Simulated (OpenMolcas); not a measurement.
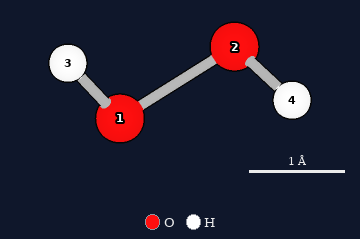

**Figure 1.** The input geometry (ball-and-stick view, seen on its broad side; atoms are numbered from 1 in the order of the input). Bond lengths as drawn: H–O 0.96 Å and O–O 1.43 Å.

# Single-point calculation, with input and output: H₂O₂ (part 1 of 2)

System: H₂O₂, SMILES OO.
Method: CASSCF/ANO-R1, sfX2C (OpenMolcas 26.06).

The geometry comes from this level: PBE0-D4/def2-TZVP.

### Input file
```
>>> EXPORT MOLCAS_PRINT=2

&GATEWAY
  Coord=mol.xyz
  Basis=ANO-R0
  Group=NoSym

&SEWARD

&RASSCF
  FileOrb=$CurrDir/step1.LocOrb
  Alter=1
  1 8 9
  Spin=1
  Nactel=2 0 0
  Inactive=8
  Ras2=2
  OrbListing=Nothing
>>> COPY $Project.RunFile RUNFIL1
>>> COPY $Project.RasOrb INPORB

&GATEWAY
  Coord=mol.xyz
  Basis=ANO-R1
  Group=NoSym

&SEWARD
>>> COPY $Project.RunFile RUNFIL2

&EXPBAS

&RASSCF
  FileOrb=$Project.ExpOrb
  Spin=1
  Nactel=2 0 0
  Inactive=8
  Ras2=2
  OrbListing=Nothing
```

### File mol.xyz
```
4

O     -0.486800    -0.581100     0.030600
O      0.048300     0.728400     0.206900
H      0.186400    -1.117000     0.467400
H      0.252100     0.969800    -0.704900
```

Hardware: 1 thread of Intel Xeon @ 2.50GHz (Skylake/Cascade Lake), 176 GiB of memory available, shared host.

Launched with:
```bash
export MOLCAS_MEM=1860
pymolcas step2.input > step2.log
```

### What the program printed
```
--- Start Module: gateway ---

                                              &GATEWAY

                       available to each process: 1.9 GB of memory, 1 thread

++    Symmetry information:
      ---------------------

                    Character Table for C1

                             E
                    a        1  x, y, xy, Rz, z, xz, Ry, yz, Rx, I
--

++    Basis set information:
      ----------------------

      Basis set label: O.ANO-R...2S1P.

      Electronic valence basis set:
      ------------------
      Associated Effective Charge   8.000000 au
      Associated Actual Charge      8.000000 au
      Nuclear Model: Finite nucleus - Gaussian distribution
        Gaussian exponent, Xi/bohr**(-2):  5.86314E+08

      Shell  nPrim  nBasis  Cartesian Spherical Contaminant
         s      13       2        X
         p       8       1        X

      Basis set label: H.ANO-R...1S.

      Electronic valence basis set:
      ------------------
      Associated Effective Charge   1.000000 au
      Associated Actual Charge      1.000000 au
      Nuclear Model: Finite nucleus - Gaussian distribution
        Gaussian exponent, Xi/bohr**(-2):  2.12482E+09

      Shell  nPrim  nBasis  Cartesian Spherical Contaminant
         s       7       1        X
--

++    Molecular structure info:
      -------------------------

                    ************************************************
                    **** Cartesian Coordinates / bohr, angstrom ****
                    ************************************************

     Center  Label                x              y              z                     x              y              z
        1      O1              -0.919919      -1.098120       0.057826             -0.486800      -0.581100       0.030600
        2      O2               0.091274       1.376477       0.390984              0.048300       0.728400       0.206900
        3      H3               0.352245      -2.110824       0.883258              0.186400      -1.117000       0.467400
        4      H4               0.476400       1.832656      -1.332068              0.252100       0.969800      -0.704900

                    ***************************************
                    *    InterNuclear Distances / bohr    *
                    ***************************************

               1 O1            2 O2            3 H3            4 H4
    1 O1       0.000000
    2 O2       2.693906        0.000000
    3 H3       1.823543        3.531530        0.000000
    4 H4       3.531425        1.823549        4.524834        0.000000

                    *******************************************
                    *    InterNuclear Distances / angstrom    *
                    *******************************************

               1 O1            2 O2            3 H3            4 H4
    1 O1       0.000000
    2 O2       1.425554        0.000000
    3 H3       0.964977        1.868805        0.000000
    4 H4       1.868749        0.964981        2.394439        0.000000

                    **************************************
                    *    Valence Bond Angles / degree    *
                    **************************************
                          Atom centers                 Phi
                      2 O2       1 O1       3 H3       101.09
                      1 O1       2 O2       4 H4       101.08

           ***************************************************************
           *              Valence Dihedral Angles / degree               *
           ***************************************************************
                    Atom centers                       Phi1     Phi2     Theta
           3 H3       1 O1       2 O2       4 H4        101.09   101.08   113.39
--

            Nuclear Potential Energy             37.28311876 au

--- Stop Module: gateway /rc=_RC_ALL_IS_WELL_ ---

--- Start Module: seward ---

                                              &SEWARD

                       available to each process: 1.9 GB of memory, 1 thread

               SEWARD will generate:
                  Multipole Moment integrals up to order  2
                  Kinetic Energy integrals
                  Nuclear Attraction integrals (finite nuclei - Gaussian type)
                  One-Electron Hamiltonian integrals
                  Velocity integrals
                  Relativistic X2C integrals
                  Orbital angular momentum around ( -0.3652   0.1227   0.1978 )
                  Velocity quadrupole around ( -0.3652   0.1227   0.1978 )
                  Atomic mean-field integrals
                  Two-Electron Repulsion integrals

                   Integrals are discarded if absolute value <: 1.00E-14
                   Integral cutoff threshold is set to       <: 1.00E-16

            Nuclear Potential Energy             37.28311876 au

      Basis set specifications :
      Symmetry species         a
      Basis functions           12

--- Stop Module: seward /rc=_RC_ALL_IS_WELL_ ---
--- Module seward spent 1 second ---

--- Start Module: rasscf ---

                                              &RASSCF

                       available to each process: 1.9 GB of memory, 1 thread

      Header of the ONEINT file:
      --------------------------

      OrdInt status: non-squared

      Cartesian coordinates in angstrom:
      -----------------------------------------------------
      No.  Label        X            Y            Z
      -----------------------------------------------------
       1   O1        -0.48680000  -0.58110000   0.03060000
       2   O2         0.04830000   0.72840000   0.20690000
       3   H3         0.18640000  -1.11700000   0.46740000
       4   H4         0.25210000   0.96980000  -0.70490000
      -----------------------------------------------------
      Nuclear repulsion energy =   37.28311876

++    Wave function specifications:
      -----------------------------

      Number of closed shell electrons          16
      Number of electrons in active shells       2
      Max number of holes in RAS1 space          0
      Max nr of electrons in RAS3 space          0
      Number of inactive orbitals                8
      Number of active orbitals                  2
      Number of secondary orbitals               2
      Spin quantum number                      0.0
      State symmetry                             1
--

++    Orbital specifications:
      -----------------------

      Symmetry species                           1
                                                 a
      Frozen orbitals                            0
      Inactive orbitals                          8
      Active orbitals                            2
      RAS1 orbitals                              0
      RAS2 orbitals                              2
      RAS3 orbitals                              0
      Secondary orbitals                         2
      Deleted orbitals                           0
      Number of basis functions                 12
--

++    CI expansion specifications:
      ----------------------------

      Number of CSFs                             3
      Number of spin combinations                3
      Number of determinants                     4
      Number of root(s) required                 1
      Root chosen for geometry opt.              1
      CI root used                               1

      highest root included in the CI            1
      max. size of the explicit Hamiltonian      3
--

++    Optimization specifications:
      ----------------------------

      RASSCF algorithm: Conventional
      Maximum number of macro iterations       200
      Maximum number of SX iterations          100
      Threshold for RASSCF energy            1.000E-08
      Threshold for max MO rotation          1.000E-01
      Threshold for max BLB element          1.000E-04
      Level shift parameter                  5.000E-01
      Make Quasi-Newton update
--

      The MO-coefficients are taken from the file:
      step1.LocOrb
      Title:Localised orbitals

      Total molecular charge    0.00

      Molecular orbitals exchanged:
        In symmetry  1 :   8   9

      ************************************************************************************************************************
      *                                            Wave function control section                                             *
      ************************************************************************************************************************

                                         RASSCF iterations: Energy and convergence statistics
                                         ----------------------------------------------------

          iter iter root      energy       change     param      element    value   shift minimum  type update hh:mm:ss
 Nr of preliminary CI iterations:   1
 ###############################################################################
 ###    WARNING: Large orbital rotation.                                     ###
 ###############################################################################
      Molecular orbital  10 of symmetry 1 MO space 2  weight is    0.376268
 ###############################################################################
 ###    WARNING: Large orbital rotation.                                     ###
 ###############################################################################
      Molecular orbital  11 of symmetry 1 MO space 3  weight is    0.376271
        1   1    8    1  -150.45847237    0.00E+00  -7.90E-01*  10  11 1  6.91E-03*  0.00   0.00    SX    NO    0:00:00
        2   1    9    1  -150.47129836   -1.28E-02*  9.86E-02    9  11 1 -7.43E-03*  0.00   0.00    SX    NO    0:00:00
        3   1    9    1  -150.47268553   -1.39E-03* -4.19E-02    7  12 1  5.14E-03*  0.00   0.00    SX    NO    0:00:00
        4   1    9    1  -150.47292136   -2.36E-04* -2.22E-02    4  10 1  3.89E-03*  0.00   0.00    SX    NO    0:00:00
        5   1    9    1  -150.47299368   -7.23E-05* -2.55E-02    4  10 1  2.64E-03*  0.00   2.22    LS   YES    0:00:00
        6   1    8    1  -150.47303003   -3.63E-05* -6.10E-03    7  12 1  1.95E-03*  0.00   1.19    QN   YES    0:00:00
        7   1    8    1  -150.47303789   -7.86E-06* -3.10E-03    5  11 1 -3.63E-04*  0.00   1.07    QN   YES    0:00:00
        8   1    7    1  -150.47303935   -1.46E-06* -5.50E-03    7  12 1  1.93E-04*  0.00   1.77    QN   YES    0:00:00
        9   1    8    1  -150.47304049   -1.13E-06* -1.44E-03    7  12 1 -4.02E-04*  0.00   0.97    QN   YES    0:00:00
       10   1    7    1  -150.47304090   -4.10E-07* -1.75E-03    4  10 1 -1.88E-04*  0.00   2.22    LS   YES    0:00:00
       11   1    7    1  -150.47304106   -1.62E-07* -1.10E-03    7  12 1  3.74E-04*  0.00   0.91    QN   YES    0:00:00
       12   1    7    1  -150.47304119   -1.25E-07* -6.48E-04    5  11 1  6.09E-05   0.00   1.59    LS   YES    0:00:00
       13   1    6    1  -150.47304120   -1.31E-08*  9.37E-05    7  12 1 -1.12E-04*  0.00   0.80    QN   YES    0:00:00
       14   1    6    1  -150.47304121   -1.46E-08* -8.04E-05    6  12 1 -2.81E-05   0.00   1.14    QN   YES    0:00:00
       15   1    5    1  -150.47304122   -2.95E-09   5.63E-05    6  12 1 -1.13E-05   0.00   1.38    QN   YES    0:00:00
      Convergence after 15 iterations
       16   1    5    1  -150.47304122   -5.98E-10   5.63E-05    9  12 1  5.18E-06   0.00   1.38    QN   YES    0:00:00

      ************************************************************************************************************************
                                                      Wave function printout:
                       occupation of active orbitals, and spin coupling of open shells (u,d: Spin up or down)
      ************************************************************************************************************************

      Note: transformation to natural orbitals
      has been made, which may change the order of the CSFs.

      printout of CI-coefficients larger than  0.05 for root  1
      energy=    -150.473041
      conf/sym  11     Coeff  Weight
             1  20   0.99251 0.98508
             3  02  -0.12215 0.01492

      Natural orbitals and occupation numbers for root  1
      sym 1:   1.970157   0.029843

      ************************************************************************************************************************
      *                                                    Final results                                                     *
      ************************************************************************************************************************

++    Final optimization conditions:
      ------------------------------

      Average CI energy                            -150.47304122
      RASSCF energy for state  1                   -150.47304122
      Super-CI energy                                -0.00000000
      RASSCF energy change                           -0.00000000
      Max change in MO coefficients               4.603E-05
      Max non-diagonal density matrix element     5.629E-05
      Maximum BLB matrix element                  5.180E-06
      (orbital pair   9,  12 in symmetry   1)
      Norm of electronic gradient            9.241E-06
--

      Final state energy(ies):
      ------------------------

::    RASSCF root number  1 Total energy:   -150.47304122
      Von Neumann Entropy (Root   1) =  0.11189

      Mulliken population analysis for root number:  1
      -----------------------------------------------

++    Molecular charges:
      ------------------

      Mulliken charges per centre
      ---------------------------

                O1      O2      H3      H4
      Total    8.3273  8.3441  0.6838  0.6448

      N-E     -0.3273 -0.3441  0.3162  0.3552

      Total electronic charge=   18.000000

      Total            charge=   -0.000000
--

      Expectation values of various properties for root number:  1
      -----------------------------------------------------------

++    Molecular properties:
      ---------------------
```

The OpenMolcas run behind this (4 atoms in its input) took 7.5 s of wall time on one thread of Intel Xeon Platinum 8259CL (Skylake/Cascade Lake). The machine was shared with other jobs, which can slow a run.
